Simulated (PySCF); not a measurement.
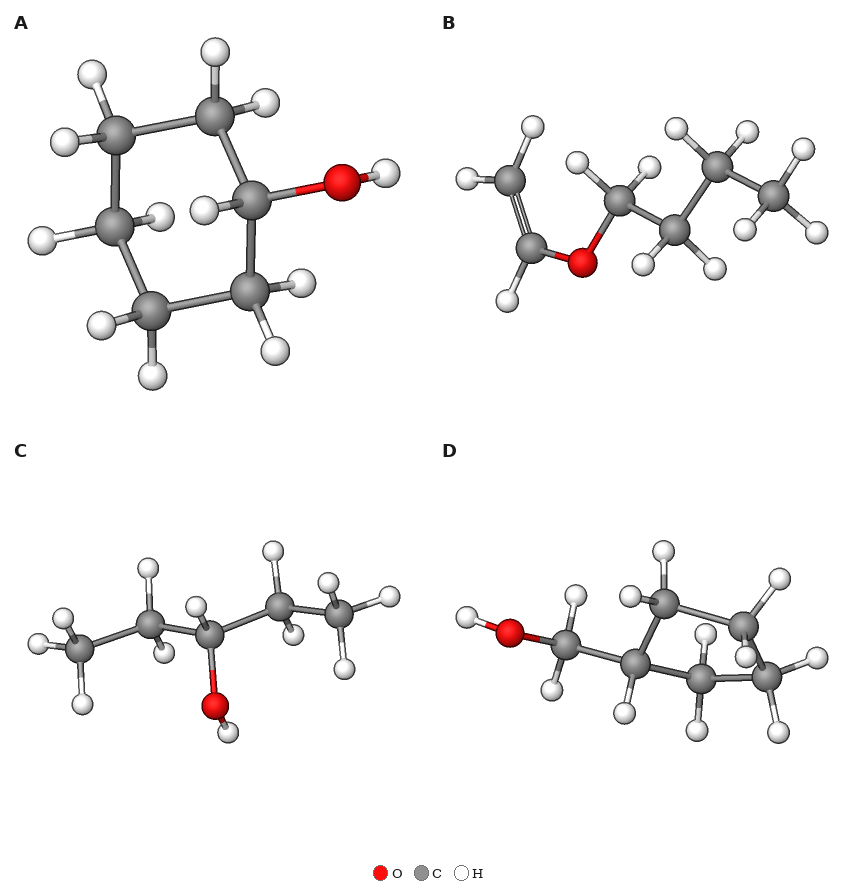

(Drawn from a calculation with PySCF.)

```xyz
19
charge 0, multiplicity 1
O     2.4467    1.0005    0.1476
C     1.1673    0.4826    0.4150
C     0.0576    1.3773   -0.1290
C    -1.3280    0.8206    0.1828
C    -1.4809   -0.6097   -0.3246
C    -0.3766   -1.5103    0.2207
C     1.0057   -0.9463   -0.0925
H     2.5516    1.0306   -0.8100
H     1.0875    0.4675    1.5173
H     0.1842    1.4526   -1.2266
H     0.1834    2.3948    0.2735
H    -1.4840    0.8347    1.2768
H    -2.1072    1.4706   -0.2465
H    -2.4720   -1.0091   -0.0552
H    -1.4353   -0.6099   -1.4291
H    -0.4905   -1.5996    1.3164
H    -0.4731   -2.5311   -0.1824
H     1.1598   -0.9419   -1.1893
H     1.8037   -1.5739    0.3349
```

Which picture belongs to the input above?

A. The file holds C6H12O, `OC1CCCCC1`.

Cost: 4 timed runs behind this (inputs of 18 to 19 atoms) took 18 s to 2 min of wall time each, on one thread (processor not recorded).
